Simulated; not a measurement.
# Sr3Mg on several prototypes: ranking of structure types by relaxed energy in Python

A script is to give a ranking of structure types by relaxed energy; the system is Sr3Mg on several prototypes.

All numbers are computed with the Python package of the program. Level of theory: DFT LDA, plane waves, PAW.

## (1) Starting point

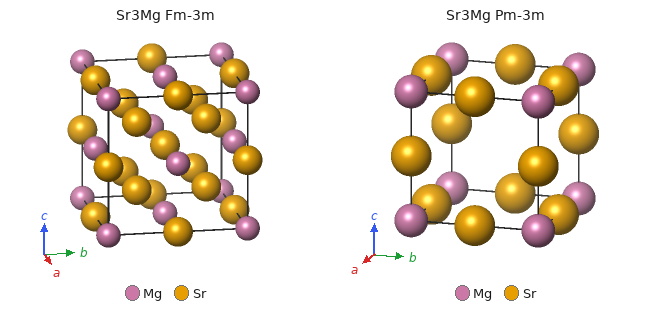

The starting structures, one conventional cell each, each at its own scale.

The script holds or builds the structure itself.

## (2) The script

Input file run_prototypes.py:

```python
# -*- coding: utf-8 -*-
"""Structural preference of Sr3Mg among simple prototypes."""

import dft as az
import numpy as np
import spglib

config = {
    "functional": "lda",
    "cutoff": 450,
    "k_spacing": 0.33,
    "smearing": "cold",
    "width_ev": 0.05,
}


def reo3(A, B, a):
    return (
        az.Lattice.cubic(a)
        .space_group(221)
        .atom(A, (0, 0, 0))
        .atom(B, (0.5, 0, 0))
    )


def fe3al(A, B, a):
    return (
        az.Lattice.fcc(a)
        .space_group(225)
        .atom(A, (0, 0, 0))
        .atom(B, (0.5, 0.5, 0.5))
        .atom(B, (0.25, 0.25, 0.25))
        .primitive()
    )


def cu3au(A, B, a):
    return (
        az.Lattice.cubic(a)
        .space_group(221)
        .atom(A, (0, 0, 0))
        .atom(B, (0, 0.5, 0.5))
    )


def solve(name, crystal):
    calc = (
        crystal.calculation()
        .functional(config["functional"])
        .basis(config["cutoff"])
        .kpoints(spacing=config["k_spacing"])
        .occupations(config["smearing"], width=config["width_ev"])
        .stress()
        .band_table()
    )
    calc = calc.relax(force_tolerance=0.02, max_steps=40, cell=True)
    return calc.run()


def pressure_gpa(outcome):
    return float(np.trace(outcome.report["stress_gpa"]) / 3)


def space_group(outcome):
    sites = outcome.report["lattice"]["sites"]
    kinds = sorted({site["symbol"] for site in sites})
    cell = (outcome.lattice.cell_ang, [site["position_frac"] for site in sites], [kinds.index(site["symbol"]) for site in sites])
    return spglib.get_spacegroup(cell, symprec=0.01)


def volume_per_atom(outcome):
    return abs(np.linalg.det(outcome.lattice.cell_ang)) / len(outcome.lattice.sites)

# starting lattice constants are rough guesses; the relaxation finds the rest
phases = {}
phases["ReO3"] = reo3("Mg", "Sr", 6.11)
phases["Fe3Al"] = fe3al("Mg", "Sr", 8.89)
phases["Cu3Au"] = cu3au("Mg", "Sr", 5.6)

done = {}
for name, crystal in phases.items():
    try:
        done[name] = solve(name, crystal)
    except az.NonConvergedError as error:
        print(name, "did not converge:", str(error)[:120])

energy = {name: o.report["energy_sigma0_ev"] / len(o.lattice.sites) for name, o in done.items()}
lowest = min(energy.values())
rows = [(name, len(o.lattice.sites), 1000 * (energy[name] - lowest), pressure_gpa(o), space_group(o), volume_per_atom(o)) for name, o in done.items()]
rows.sort(key=lambda row: row[2])
print("     phase       atoms  dE (meV/atom)     P (GPa)  space group  V (A^3/atom)")
for row in rows:
    print(f"{str(row[0]):>10}  {row[1]:10d}  {row[2]:13.1f}  {row[3]:10.2f}  {str(row[4]):>11}  {row[5]:12.3f}")
print("order:", " < ".join(row[0] for row in rows))
```

## (3) What the engine is handed

The package turns the script's settings into the engine's input (first run):

```yaml
crystal:
  lattice:
    bravais: cubic
    a: 6.11
  space_group: 221
  atoms:
    - { symbol: Mg, position: [0.0, 0.0, 0.0] }
    - { symbol: Sr, position: [0.5, 0.0, 0.0] }
basis:
  ecutwfc: 450.0
kpoints:
  mp_grid:
    kspacing: 0.33
hamiltonian:
  xc: lda
scf:
  occupations:
    method: cold
    width: 0.05
relax:
  f_tol: 0.02
  max_steps: 40
  cell: {}
output:
  stress: true
  eigenvalues: true
```

## (4) The run

The run is started by

```bash
python run_prototypes.py
```

Output:

```text
     phase       atoms  dE (meV/atom)     P (GPa)  space group  V (A^3/atom)
     Cu3Au           4            0.0       -0.00  Pm-3m (221)        40.373
     Fe3Al           4           24.1       -0.01  Fm-3m (225)        39.257
      ReO3           4          470.3       -0.00  Pm-3m (221)        66.980
order: Cu3Au < Fe3Al < ReO3
```

Run time: 36 s. Hardware: 1 thread of Arm Neoverse V2, shared host; peak memory 0.49 GiB.

## (5) Inputs of later runs

The engine's inputs for the other runs:

Run 2, against run 1:

```diff
@@ -3,3 +3,3 @@
-    bravais: cubic
-    a: 6.11
-  space_group: 221
+    bravais: fcc
+    a: 8.89
+  space_group: 225
@@ -8 +8,3 @@
-    - { symbol: Sr, position: [0.5, 0.0, 0.0] }
+    - { symbol: Sr, position: [0.5, 0.5, 0.5] }
+    - { symbol: Sr, position: [0.25, 0.25, 0.25] }
+  reduce_to_primitive: true
```

Run 3, against run 1:

```diff
@@ -4 +4 @@
-    a: 6.11
+    a: 5.6
@@ -8 +8 @@
-    - { symbol: Sr, position: [0.5, 0.0, 0.0] }
+    - { symbol: Sr, position: [0.0, 0.5, 0.5] }
```

## (6) The engine's runs

The 3 runs, in the order started:

```tsv
run	space group at the end	energy from run 3 (meV/atom)	final volume (Å³/atom)	SCF cycles in all	CPU time (s)
1	Pm-3m	470.30	66.98	35	16
2	Fm-3m	24.14	39.26	25	8.4
3	Pm-3m	0.00	40.37	27	11
```

Energies are extrapolated to zero smearing width, as in the script. 

## (7) Path of the relaxation of run 1

Relaxation path:

```
step  energy from step 1 (eV/cell)  largest force component (eV/Å)  pressure (GPa)  volume (Å³)
   1                        0.0000                          0.0000            1.97       228.10
   2                       -0.1641                          0.0000            0.87       247.04
   3                       -0.2158                          0.0000            0.12       264.37
   4                       -0.2170                          0.0000           -0.01       267.92
   5                       -0.2174                          0.0000            0.00       267.92
```

Step 1 is the start.

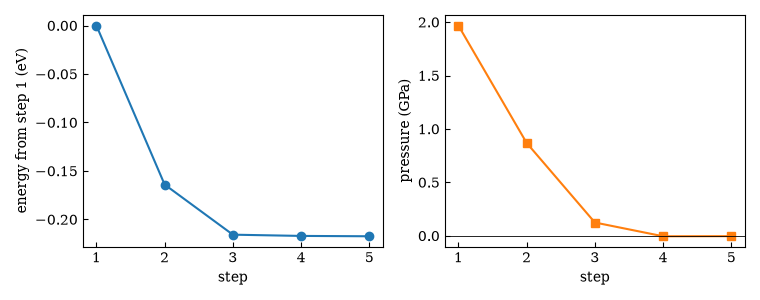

Energy and pressure along the relaxation.

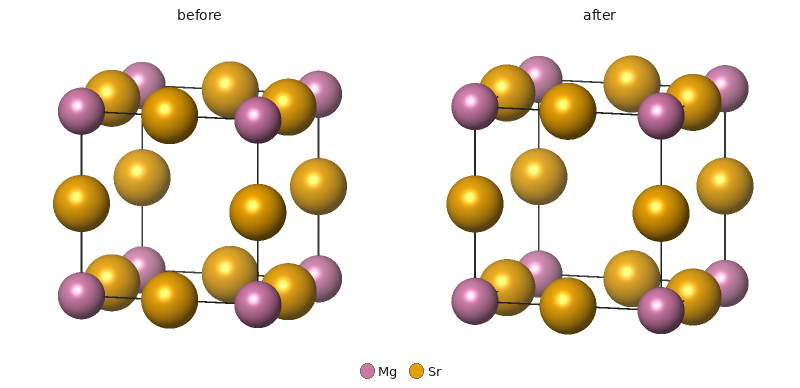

The structure before (left) and after (right) the relaxation, drawn at the same scale.

|  | before | after | change |
| --- | --- | --- | --- |
| a (Å) | 6.110 | 6.447 | +5.5 % |
| b (Å) | 6.110 | 6.447 | +5.5 % |
| c (Å) | 6.110 | 6.447 | +5.5 % |
| volume (Å³/atom) | 57.02 | 66.98 | +17.5 % |
| shortest distance (Å) | 3.055 | 3.223 | +5.5 % |
| space group (0.01 Å) | Pm-3m | Pm-3m | same |

Forces and stress were held to the start's 48 operations: a distortion of lower symmetry was not tested.

## (8) How the relaxation of run 2 went

Step by step:

```
step  energy from step 1 (eV/cell)  largest force component (eV/Å)  pressure (GPa)  volume (Å³)
   1                        0.0000                          0.0000           -1.65       175.65
   2                       -0.0704                          0.0000           -1.00       167.24
   3                       -0.1032                          0.0000            0.14       155.69
   4                       -0.1037                          0.0000           -0.01       157.03
   5                       -0.1036                          0.0000           -0.01       157.03
```

Step 1 is the start.

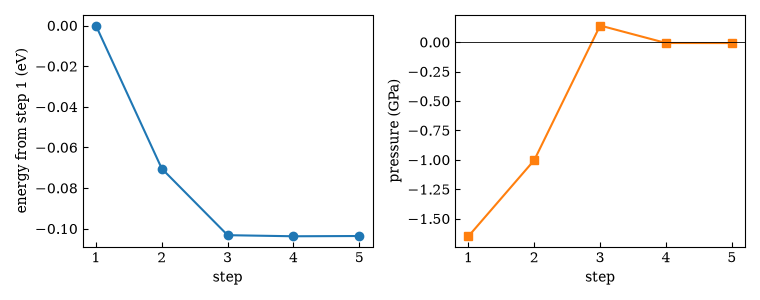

Energy and pressure along the relaxation.

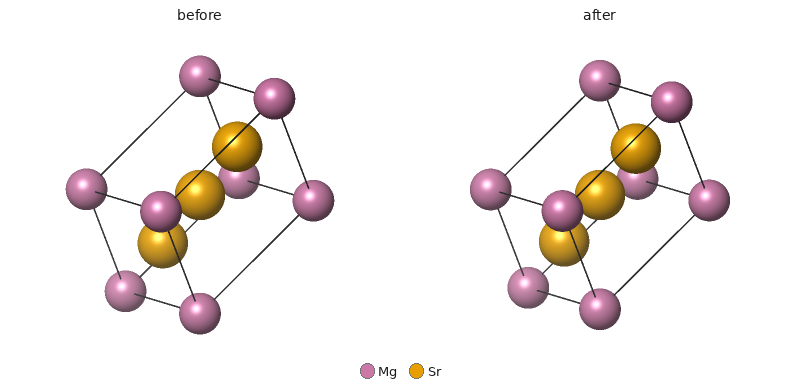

The structure before (left) and after (right) the relaxation, drawn at the same scale.

Lengths and angles in the start's conventional setting:

|  | before | after | change |
| --- | --- | --- | --- |
| a (Å) | 8.890 | 8.564 | -3.7 % |
| b (Å) | 8.890 | 8.564 | -3.7 % |
| c (Å) | 8.890 | 8.564 | -3.7 % |
| volume (Å³/atom) | 43.91 | 39.26 | -10.6 % |
| shortest distance (Å) | 3.849 | 3.708 | -3.7 % |
| space group (0.01 Å) | Fm-3m | Fm-3m | same |

Forces and stress were held to the start's 48 operations: a distortion of lower symmetry was not tested.

## (9) What came out

```
        quantity          value
   runs compared              3
          lowest  run 3 (Pm-3m)
next above it by  24.1 meV/atom
```

In words: Of those tried, run 3 (Pm-3m) is lowest; run 2 (Fm-3m) lies 24.1 meV/atom above it. In run 1, the volume grew by 17.5 % over 3 moves, and the space group stayed Pm-3m. In run 2, over 3 moves the cell shrank by 10.6 % in volume, and the space group stayed Fm-3m. For the metals among these phases the mesh is modest: their energies are good to some meV an atom at best. The cells are built on prototypes by substitution, so some may be hypothetical structures. The ranking holds among these prototypes alone, with the symmetry of each kept. Differences under a few tens of meV an atom lie within the error of mesh and functional.
